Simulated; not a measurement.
# 1T-TiS2 monolayer in a perpendicular field

What dipole does a perpendicular field induce in the 1T-TiS2 monolayer? A positive field points along +c.

Method: plane-wave DFT, PBE-D3(BJ), built-in PAW.

### 1. The structure

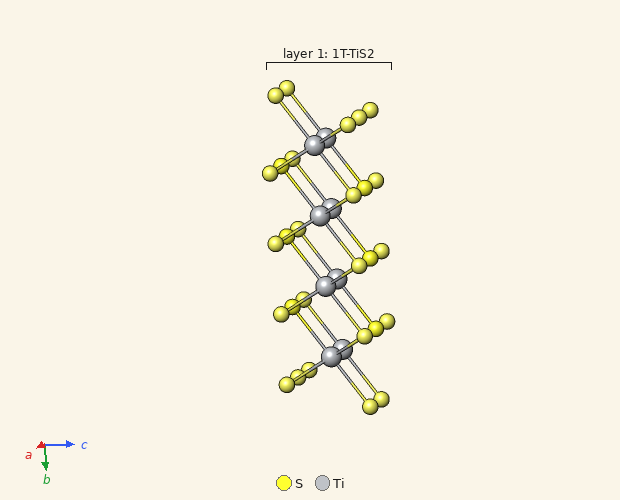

Start, viewed from the side, with the c axis across the page; sulfur yellow, titanium light grey. 1×3×1 cells are drawn. Some periodic images of atoms are drawn too.

The cell holds 3 atoms: 2 S and 1 Ti. Its edges and angles: a = 3.410 Å, b = 3.410 Å, c = 37.214 Å, α = 90.0°, β = 90.0°, γ = 120.0°. Vacuum lies along c.

### 2. Relaxation

The starting cell is a guess, so the in-plane lattice and the atoms are relaxed first, with the slab cut off from its images along the normal.

Input file input.yaml:

```yaml
crystal:
  lattice:
    - [3.41, 0.0, 0.0]
    - [-1.705, 2.9531466269, 0.0]
    - [0.0, 0.0, 37.2138828937]
  atoms:
    - { symbol: S, position: [0.6666666667, 0.3333333333, 0.4581623489] }
    - { symbol: Ti, position: [0.0, 0.0, 0.5] }
    - { symbol: S, position: [0.3333333333, 0.6666666667, 0.5418376511] }
  periodic: [true, true, false]
kpoints:
  mp_grid: { grid: [12, 12, 1] }
hamiltonian:
  xc: pbe
  dispersion: d3bj
scf:
  occupations: { method: fermi_dirac, width: 0.05 }
  convergence: { dr2_threshold: 1.0e-09 }
relax:
  f_tol: 0.004
  max_steps: 90
  cell: {}
output:
  write_potential: true
  write_density: true
  volumetric_format: npy
```

Command:

```bash
dft run input.yaml --threads 2 --pin off --max-ram 3072MiB --backend cpu --events-out ev --progress --plain --runs-dir out
```

Numbers of over 12 decimals in the logs are rounded to 6 here.

Output:

```text
Warning: relax.cell: scf.convergence.dr2_threshold = 1e-9 eV is looser than the 1.74445050681e-10 eV advised for a relaxation that steers and ends on the stress (1e-10 eV for each atom of the cell: 3, times the square of relax.cell.stress_2d_tol = 0.05 N/m over 13.1 Å (the atoms' height at the walk's start and 5 Å past either face), 3.813e-2 GPa, over a crystal's default 0.05). What an SCF threshold leaves in a stress goes as its square root, and in the free energy as the threshold itself, and one threshold admits the most on a small cell: [figures from the program's tests cut] Set scf.convergence.dr2_threshold to 1.74445050681e-10 eV or tighter. [rest of the remark cut]
Engine: dft, aarch64-unknown-linux-gnu
Pseudopotentials: kind: paw
Pseudopotential: S, paw, valence charge 6, recommended cutoff 420 eV (normal), S.paw
Pseudopotential: Ti, paw, valence charge 12, recommended cutoff 420 eV (normal), Ti.paw
Functional definition: PBE
  parameter kappa = 0.804
  parameter beta = 0.066725
  exchange = pbe_x(kappa = kappa, mu = beta*pi^2/3)
  correlation = pbe_c(beta = beta)
Crystal: 3 atoms, lattice volume = 374.752 Å³
Basis set: ecut = 420 eV, 7349 PW (Γ), exchange–correlation on 48×48×500 points (8 copies of the dense FFT grid, shifted against one another)
Bands: 16, of which v1, the nominal top of the filled ones, is band 12 counted from 1 (11 counted from 0)
Symmetry: 12 space group operations
Space group: P-3m1 (ITA 164), of the structure as read, at distance tolerance 7.2e-5 Å
k-points: 19 of 144
Non-local potential: S, projectors of the file, l = 0: 2, l = 1: 2, l = 2: 2
Non-local potential: Ti, projectors of the file, l = 0: 3, l = 1: 2, l = 2: 3, l = 3: 1
PAW form: soft (Blöchl's): semilocal exchange-correlation on the pseudo side does not see the compensation charge
PAW one-centre angular grid: S, 110 points (default); XC on 64 Gauss nodes
PAW one-centre angular grid: Ti, 590 points (default); XC on 64 Gauss nodes
Initial density: superposition of atomic densities (neutral atoms: chi_scale 0, normalization atom), corrected by the library's trained network
Initial wavefunctions: pseudopotential atomic-orbital guess
Functional: x = pbe(κ = 0.804, μ = 0.219515), c = pbe(β = 0.066725)
SCF iter   1: F=—  HF=-4308.275966 eV  |F-HF|=—  |Δ(HF+E_count)|=         —  Δρ=8.10e-4  dr2=3.51e-3  ethr=1.77e-3  ⟨swp⟩=12.1  Hψ=2554  notcnv=0
preconditioner: auto → LDOS  [metal: Δε(μ)=0.108 eV  Ē_g=6.577 eV  σ=0.050 eV  W_gap=0.43  n_scr=20 (ndim 8)  ℏωp=7.7 eV  f_vac=0.808  D(μ)=0.72/eV (n_scr^D=6)  β→1.0]
SCF iter   2: F=—  HF=-4308.277974 eV  |F-HF|=—  |Δ(HF+E_count)|=   2.01e-3  Δρ=1.06e-3  dr2=1.03e-2  ethr=1.46e-5  ⟨swp⟩=3.1  Hψ=899  notcnv=0
SCF iter   3: F=—  HF=-4308.277120 eV  |F-HF|=—  |Δ(HF+E_count)|=   8.54e-4  Δρ=3.43e-4  dr2=1.25e-3  ethr=1.46e-5  ⟨swp⟩=2.1  Hψ=499  notcnv=0
SCF iter   4: F=—  HF=-4308.277004 eV  |F-HF|=—  |Δ(HF+E_count)|=   1.16e-4  Δρ=7.61e-5  dr2=4.53e-5  ethr=5.20e-6  ⟨swp⟩=2.2  Hψ=447  notcnv=0
SCF iter   5: F=—  HF=-4308.276949 eV  |F-HF|=—  |Δ(HF+E_count)|=   5.56e-5  Δρ=1.18e-5  dr2=7.30e-7  ethr=1.89e-7  ⟨swp⟩=2.4  Hψ=515  notcnv=0
SCF iter   6: F=—  HF=-4308.276872 eV  |F-HF|=—  |Δ(HF+E_count)|=   7.70e-5  Δρ=3.58e-6  dr2=7.08e-8  ethr=3.04e-9  ⟨swp⟩=3.4  Hψ=688  notcnv=0
SCF iter   7: F=—  HF=-4308.276872 eV  |F-HF|=—  |Δ(HF+E_count)|=   5.25e-8  Δρ=1.56e-6  dr2=6.88e-9  ethr=2.95e-10  ⟨swp⟩=2.6  Hψ=499  notcnv=0
SCF iter   8: F=-4308.276872 eV  HF=-4308.276872 eV  |F-HF|=1.93e-9  |Δ(HF+E_count)|=   1.08e-8  Δρ=5.05e-7  dr2=9.29e-10  ethr=4.17e-12  ⟨swp⟩=11.6  Hψ=2365  notcnv=0
SCF 1 converged in 8 iterations: F = -4308.276872 eV  dr2 = 9.29e-10
  greatest PAW one-centre occupation: 0.999 electrons in one spin orbital (limit 2), on the Ti atom at site 1 (counted from 0), in its partial waves of l = 0
relax step   1: F+E_penalty+E_count = -4308.27687191 eV  Δ(F+E_penalty+E_count) = +0.000e0 eV  max|allowed force component| = 1.564e0 eV/Å  Δτ_max = 0.0000 Å  P = -4.189 N/m  Ω = 374.752 Å³  fix = [c, alpha, beta]  reactions: c -0.000 N/m  (8 SCF iters, accepted)
Crystal: 3 atoms, lattice volume = 376.258 Å³
Initial density: handed on by an earlier stage of this run
Initial wavefunctions: those handed on with the density
iter 1 solved again at ethr=1.12e-3 eV; its pass at ethr=3.10e-3 eV (dr2=2.68e-1 eV) is discarded
SCF iter   1: F=—  HF=-4308.520669 eV  |F-HF|=—  |Δ(HF+E_count)|=         —  Δρ=5.57e-3  dr2=3.21e-1  ethr=1.12e-3  ⟨swp⟩=2.0  Hψ=2938  notcnv=0
preconditioner: auto → LDOS  [insulator: Δε(μ)=0.484 eV  Ē_g=6.898 eV  σ=0.050 eV  W_gap=0.51  n_scr=20 (ndim 8)  ℏωp=7.7 eV  f_vac=0.821  D(μ)=0.40/eV (n_scr^D=4)  ε∞_Penn≈2.2  β→1.0]
SCF iter   2: F=—  HF=-4308.725321 eV  |F-HF|=—  |Δ(HF+E_count)|=   2.05e-1  Δρ=1.23e-2  dr2=1.66e0  ethr=1.12e-3  ⟨swp⟩=4.9  Hψ=795  notcnv=0  recentre
preconditioner: auto → Resta (q_TF=auto, 1.725 Å⁻¹)  ε∞=2.1  [insulator: Δε(μ)=0.620 eV  Ē_g=7.444 eV  σ=0.050 eV  W_gap=1.00  n_scr=20 (ndim 8)  ℏωp=7.7 eV  f_vac=0.819  D(μ)=0.00/eV (n_scr^D=0)  ε∞_Penn≈2.1  vacuum switching on, ρ_ref=4.0e-3 e/Å³  β→0.5]
SCF iter   3: F=—  HF=-4308.472288 eV  |F-HF|=—  |Δ(HF+E_count)|=   2.53e-1  Δρ=1.35e-3  dr2=8.44e-3  ethr=1.12e-3  ⟨swp⟩=4.1  Hψ=826  notcnv=0
SCF iter   4: F=—  HF=-4308.472933 eV  |F-HF|=—  |Δ(HF+E_count)|=   6.44e-4  Δρ=8.42e-4  dr2=3.11e-3  ethr=3.51e-5  ⟨swp⟩=2.7  Hψ=668  notcnv=0
SCF iter   5: F=—  HF=-4308.472443 eV  |F-HF|=—  |Δ(HF+E_count)|=   4.89e-4  Δρ=3.09e-4  dr2=6.45e-4  ethr=1.30e-5  ⟨swp⟩=3.4  Hψ=705  notcnv=0
SCF iter   6: F=—  HF=-4308.472365 eV  |F-HF|=—  |Δ(HF+E_count)|=   7.79e-5  Δρ=7.28e-5  dr2=2.06e-5  ethr=2.69e-6  ⟨swp⟩=2.5  Hψ=454  notcnv=0
SCF iter   7: F=—  HF=-4308.472396 eV  |F-HF|=—  |Δ(HF+E_count)|=   3.02e-5  Δρ=3.49e-5  dr2=3.82e-6  ethr=8.60e-8  ⟨swp⟩=3.4  Hψ=640  notcnv=0
SCF iter   8: F=—  HF=-4308.472394 eV  |F-HF|=—  |Δ(HF+E_count)|=   1.65e-6  Δρ=6.28e-6  dr2=1.43e-7  ethr=1.59e-8  ⟨swp⟩=2.5  Hψ=614  notcnv=0
SCF iter   9: F=—  HF=-4308.472312 eV  |F-HF|=—  |Δ(HF+E_count)|=   8.15e-5  Δρ=1.04e-6  dr2=4.91e-9  ethr=5.97e-10  ⟨swp⟩=2.8  Hψ=591  notcnv=0
SCF iter  10: F=-4308.472312 eV  HF=-4308.472312 eV  |F-HF|=4.46e-11  |Δ(HF+E_count)|=  4.47e-10  Δρ=2.70e-7  dr2=2.24e-10  ethr=4.17e-12  ⟨swp⟩=12.8  Hψ=2727  notcnv=0
SCF 2 converged in 10 iterations: F = -4308.472312 eV  dr2 = 2.24e-10
relax step   2: F+E_penalty+E_count = -4308.47231240 eV  Δ(F+E_penalty+E_count) = -1.954e-1 eV  max|allowed force component| = 6.449e-1 eV/Å  Δτ_max = 0.1966 Å  P = +0.327 N/m  Ω = 376.258 Å³  energy of the carried Pulay correction = -1.112e-5 eV  fix = [c, alpha, beta]  reactions: c +0.000 N/m  (10 SCF iters, accepted)
Crystal: 3 atoms, lattice volume = 370.943 Å³
Basis set: ecut = 420 eV, 7301 PW (Γ), exchange–correlation on 48×48×500 points (8 copies of the dense FFT grid, shifted against one another)
iter 1 solved again at ethr=1.08e-4 eV; its pass at ethr=3.10e-3 eV (dr2=2.59e-2 eV) is discarded
SCF iter   1: F=—  HF=-4308.516465 eV  |F-HF|=—  |Δ(HF+E_count)|=         —  Δρ=1.71e-3  dr2=2.38e-2  ethr=1.08e-4  ⟨swp⟩=2.1  Hψ=2857  notcnv=0
preconditioner: auto → LDOS  [insulator: Δε(μ)=0.388 eV  Ē_g=6.981 eV  σ=0.050 eV  W_gap=0.63  n_scr=20 (ndim 8)  ℏωp=7.7 eV  f_vac=0.813  D(μ)=0.43/eV (n_scr^D=4)  ε∞_Penn≈2.2  β→1.0]
SCF iter   2: F=—  HF=-4308.530628 eV  |F-HF|=—  |Δ(HF+E_count)|=   1.42e-2  Δρ=3.91e-3  dr2=1.46e-1  ethr=9.93e-5  ⟨swp⟩=4.0  Hψ=727  notcnv=0  recentre
SCF iter   3: F=—  HF=-4308.513742 eV  |F-HF|=—  |Δ(HF+E_count)|=   1.69e-2  Δρ=7.75e-4  dr2=4.58e-3  ethr=9.93e-5  ⟨swp⟩=3.3  Hψ=679  notcnv=0
SCF iter   4: F=—  HF=-4308.513366 eV  |F-HF|=—  |Δ(HF+E_count)|=   3.77e-4  Δρ=1.59e-4  dr2=8.51e-5  ethr=1.91e-5  ⟨swp⟩=2.7  Hψ=506  notcnv=0
SCF iter   5: F=—  HF=-4308.513299 eV  |F-HF|=—  |Δ(HF+E_count)|=   6.63e-5  Δρ=4.07e-5  dr2=4.00e-6  ethr=3.55e-7  ⟨swp⟩=3.1  Hψ=657  notcnv=0
SCF iter   6: F=—  HF=-4308.513299 eV  |F-HF|=—  |Δ(HF+E_count)|=   5.14e-7  Δρ=1.61e-5  dr2=7.78e-7  ethr=1.67e-8  ⟨swp⟩=3.4  Hψ=653  notcnv=0
SCF iter   7: F=—  HF=-4308.513222 eV  |F-HF|=—  |Δ(HF+E_count)|=   7.68e-5  Δρ=4.10e-6  dr2=4.91e-8  ethr=3.24e-9  ⟨swp⟩=2.6  Hψ=571  notcnv=0
SCF iter   8: F=—  HF=-4308.513222 eV  |F-HF|=—  |Δ(HF+E_count)|=  3.29e-10  Δρ=1.32e-6  dr2=3.69e-9  ethr=2.05e-10  ⟨swp⟩=3.1  Hψ=670  notcnv=0
SCF iter   9: F=-4308.513222 eV  HF=-4308.513222 eV  |F-HF|=3.44e-10  |Δ(HF+E_count)|=   1.37e-9  Δρ=2.33e-7  dr2=1.23e-10  ethr=4.17e-12  ⟨swp⟩=11.7  Hψ=2345  notcnv=0
SCF 3 converged in 9 iterations: F = -4308.513222 eV  dr2 = 1.23e-10
relax step   3: F+E_penalty+E_count = -4308.51322194 eV  Δ(F+E_penalty+E_count) = -4.091e-2 eV  max|allowed force component| = 5.554e-2 eV/Å  Δτ_max = 0.0663 Å  P = -0.762 N/m  Ω = 370.943 Å³  energy of the carried Pulay correction = +2.834e-5 eV  fix = [c, alpha, beta]  reactions: c -0.000 N/m  (9 SCF iters, accepted)
[...]
relax step   4: F+E_penalty+E_count = -4308.51593651 eV  Δ(F+E_penalty+E_count) = -2.715e-3 eV  max|allowed force component| = 2.397e-2 eV/Å  Δτ_max = 0.0042 Å  P = -0.260 N/m  Ω = 367.439 Å³  energy of the carried Pulay correction = +5.467e-5 eV  fix = [c, alpha, beta]  reactions: c -0.000 N/m  (8 SCF iters, accepted)
[...]
relax step   5: F+E_penalty+E_count = -4308.51626958 eV  Δ(F+E_penalty+E_count) = -3.331e-4 eV  max|allowed force component| = 2.110e-3 eV/Å  Δτ_max = 0.0008 Å  P = -0.004 N/m  Ω = 365.912 Å³  energy of the carried Pulay correction = +6.622e-5 eV  fix = [c, alpha, beta]  reactions: c -0.000 N/m  (7 SCF iters, accepted)
Initial wavefunctions: pseudopotential atomic-orbital guess (no wavefunctions were taken with the density)
iter 1 solved again at ethr=4.97e-7 eV; its pass at ethr=3.10e-3 eV (dr2=1.19e-4 eV) is discarded
SCF iter   1: F=—  HF=-4308.516315 eV  |F-HF|=—  |Δ(HF+E_count)|=         —  Δρ=6.38e-6  dr2=2.07e-8  ethr=4.97e-7  ⟨swp⟩=5.0  Hψ=3852  notcnv=0
eigensolver tolerance schedule: the retry pair's looser diagonalisation over-reported the residual by 5751.69 of it (diagonalisation noise at 11.82 of the residual, at the tolerance the schedule requests for it); recorded, not acted on — ethr = c·dr2/N_el stays at c = 1.0e-1
preconditioner: auto → LDOS  [insulator: Δε(μ)=0.350 eV  Ē_g=7.005 eV  σ=0.050 eV  W_gap=0.70  n_scr=20 (ndim 8)  ℏωp=7.8 eV  f_vac=0.814  D(μ)=0.45/eV (n_scr^D=4)  ε∞_Penn≈2.2  β→1.0]
SCF iter   2: F=—  HF=-4308.516192 eV  |F-HF|=—  |Δ(HF+E_count)|=   1.23e-4  Δρ=1.60e-6  dr2=9.23e-9  ethr=8.64e-11  ⟨swp⟩=5.3  Hψ=1083  notcnv=0
SCF iter   3: F=—  HF=-4308.516192 eV  |F-HF|=—  |Δ(HF+E_count)|=  8.00e-10  Δρ=1.26e-6  dr2=1.44e-8  ethr=3.85e-11  ⟨swp⟩=3.0  Hψ=596  notcnv=0
SCF iter   4: F=-4308.516192 eV  HF=-4308.516192 eV  |F-HF|=1.91e-11  |Δ(HF+E_count)|=  3.12e-10  Δρ=2.42e-7  dr2=5.52e-10  ethr=4.17e-12  ⟨swp⟩=13.4  Hψ=2737  notcnv=0
SCF 6 converged in 4 iterations: F = -4308.516192 eV  dr2 = 5.52e-10
relax step   6: F+E_penalty+E_count = -4308.51619219 eV  Δ(F+E_penalty+E_count) = +7.739e-5 eV  max|allowed force component| = 2.133e-3 eV/Å  Δτ_max = 0.0000 Å  P = -0.003 N/m  Ω = 365.912 Å³  fix = [c, alpha, beta]  reactions: c -0.000 N/m  stress off target by 2.60e-3 N/m on what of the cell is left free  SCF on the basis re-selected at this cell (its energy is not comparable with the rows above)  (4 SCF iters)
basis re-selected at this cell: Δ(F+E_penalty+E_count) = +7.739e-5 eV, ΔP = +0.001 N/m vs the last step (what re-selecting the basis moved, of the pressure what is left beyond the Pulay correction that the steps carried, after the strain that the cell walked since its last selection, with what the two solves' SCF thresholds leave and, on support functions, any second-order correction that the steps lacked; it is no m [...]
SCF converged after 4 iterations
Free energy (F): -4308.516192 eV
Harris-Foulkes:  -4308.516192 eV  (|F-HF|=1.91e-11)
Internal energy: -4308.512337 eV  (E = F + TS)
E sigma→0 (E₀):  -4308.514264 eV
Entropy (-TS):   -0.003856 eV (-1.285 meV/atom)
Fermi energy:    -5.762709 eV
--- Per-component energies (eV) ---
  E_band       = -539.939154
  E_kinetic    = 485.828549
  E_local      = -43595.367083  (includes V_loc(G=0)·N_el)
  E_nonlocal   = 62.713709
  E_hartree    = 21491.682766
  E_xc         = -292.545203
  E_vxc        = -297.891350  (∫ρ·V_xc dr)
  E_paw        = -2246.857123  (= ΣΔE_a)
  E_vpaw       = -178.586496  (= ΣTr[D̂ρ^β])
  E_aug_tail   = 0.000136  (compensation charges beyond the density's cutoff)
  E_ewald      = 19786.864338
  E_disp       = -0.832426  (pairwise vdW)
  E_smearing   = -0.003856  (= −TS)
  E_closure    = -0.000000  (closes the sum)
  Σ components = -4308.516192   (vs F -4308.516192, Δ=0.00e0)
--- Forces (eV/Å), atoms counted from 1 ---
  atom   1  S      0.00000000     0.00000000    -0.00213255
  atom   2  Ti     0.00000000     0.00000000     0.00000000
  atom   3  S      0.00000000    -0.00000000     0.00213255
  max |Σ_I F_I| component: 3.70e-17 eV/Å
--- 2D stress c σ (N/m, compression-positive) ---
       -0.002599       0.000000      -0.000000
        0.000000      -0.002599      -0.000000
       -0.000000      -0.000000      -0.000000
  P = ½ c Tr σ = -0.0026 N/m
--- Band table (eV; the first three rows and the last of 19) ---
  k-point 0: bands = [... 8 lower, -8.4610, -7.2566, -5.6478, -5.6478, -5.2530, -5.2530, -4.6809, -2.0534]
  k-point 1: bands = [... 8 lower, -8.4323, -7.0299, -6.3809, -6.0691, -5.0851, -4.8482, -4.4994, -2.3543]
  k-point 2: bands = [... 8 lower, -8.3674, -7.5387, -6.7701, -6.5628, -5.1691, -4.4198, -4.1987, -2.7800]
  k-point 18: bands = [... 8 lower, -9.8323, -8.4621, -8.2001, -8.2001, -4.5005, -4.0744, -4.0744, -2.4401]
  the weakly bound empty levels are not read free of the cell's end (no_gap_told)
--- Relaxed structure (5 steps of the walk, 5 accepted, 1 SCFs on fresh bases) ---
  F+E_penalty+E_count = -4308.51619219 eV   max|allowed force component| = 2.133e-3 eV/Å   (the final SCF, on the basis selected at the relaxed cell)
  cell:  # Å, volume = 365.9115 Å³
    - [3.369537, 0, 0]
    - [-1.684769, 2.918105, 0]
    - [0, 0, 37.2138828937]
  atoms:
    - { symbol: S, position: [0.666667, 0.333333, 0.461528] }
    - { symbol: Ti, position: [0, 0, 0.5] }
    - { symbol: S, position: [0.333333, 0.666667, 0.538472] }
```

Wall time 26 s (2 threads of Arm Neoverse V2, shared host); peak memory 0.58 GiB; 49 s of CPU time.

Step by step:

| step | energy less that of the first step (eV) | largest force component (eV/Å) | volume (Å³) |
| --- | --- | --- | --- |
| 1 | 0.0000 | 1.5644 | 374.75 |
| 2 | -0.1954 | 0.6449 | 376.26 |
| 3 | -0.2363 | 0.0555 | 370.94 |
| 4 | -0.2391 | 0.0240 | 367.44 |
| 5 | -0.2394 | 0.0021 | 365.91 |
| 6* | -0.2393 | 0.0021 | 365.91 |

Relaxation steps marked * repeat the geometry before them on a plane-wave basis chosen anew for their cell, so energy and pressure can jump there.

The run keeps the 12 symmetry operations that it works with, so distortions that break them were not tested.

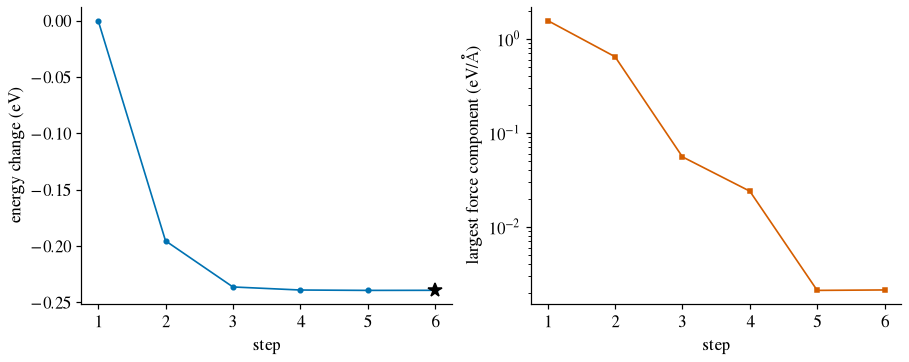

Energy and largest force along the relaxation. Stars mark steps on a basis chosen anew.

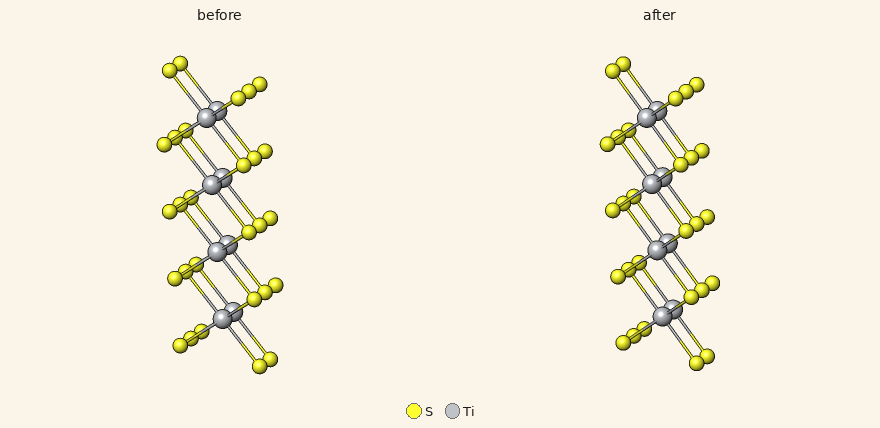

The structure before and after the relaxation, drawn at the same scale.

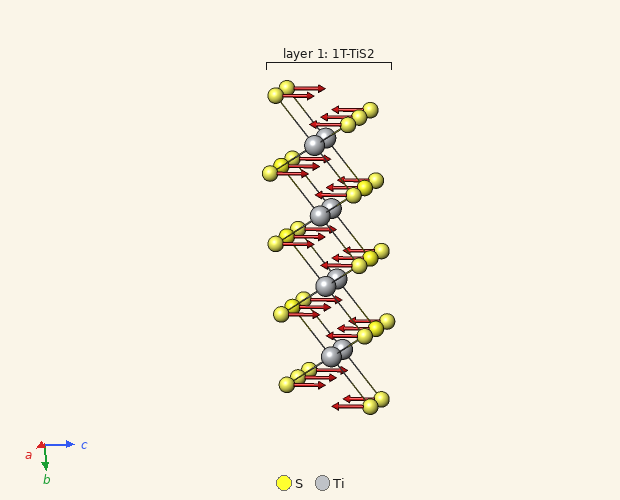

Displacements in the relaxation, exaggerated, measured against the changing cell; the longest in the cell stands for 0.13 Å. 1×3×1 cells are drawn. Some periodic images of atoms are drawn too.

| cell as run | before | after | change |
| --- | --- | --- | --- |
| a (Å) | 3.410 | 3.370 | -1.2 % |
| b (Å) | 3.410 | 3.370 | -1.2 % |

The atoms that moved most (Å, along periodic axes as changes of fractional coordinates times the final cell, across vacuum about the mean position):

| atom | dx | dy | dz | length |
| --- | --- | --- | --- | --- |
| S1 | 0.000 | 0.000 | 0.125 | 0.125 |
| S3 | 0.000 | 0.000 | -0.125 | 0.125 |

Final coordinates:

```cif
data_structure
_symmetry_space_group_name_H-M 'P 1'
_symmetry_Int_Tables_number 1
_cell_length_a 3.3695
_cell_length_b 3.3695
_cell_length_c 37.2139
_cell_angle_alpha 90.000
_cell_angle_beta 90.000
_cell_angle_gamma 120.000
_cell_volume 365.91
loop_
_atom_site_label
_atom_site_type_symbol
_atom_site_fract_x
_atom_site_fract_y
_atom_site_fract_z
_atom_site_occupancy
S1 S 0.66667 0.33333 0.46153 1
Ti2 Ti 0.00000 0.00000 0.50000 1
S3 S 0.33333 0.66667 0.53847 1
```

This step gave:

| Property | Result |
| --- | --- |
| energy at zero smearing | -4308.5143 eV |

The lattice constant a goes from 3.410 to 3.370 Å.

(Part 1 of 2 ends here.)

[Logs are printed without paths, hosts, clocks, repeated set-up lines and the standing remarks that a program may print on its own settings, such as how far it seeks lower states.]

[Hosts, paths, dates, database ids (printed as entryN), source tags and the programs' standing remarks are cut or masked in the printed files.]

[Maps of the electrostatic potential energy from the program leave out the sawtooth potential of an applied field or a dipole correction, so their vacuum need not be flat; planar profiles and work functions include it.]
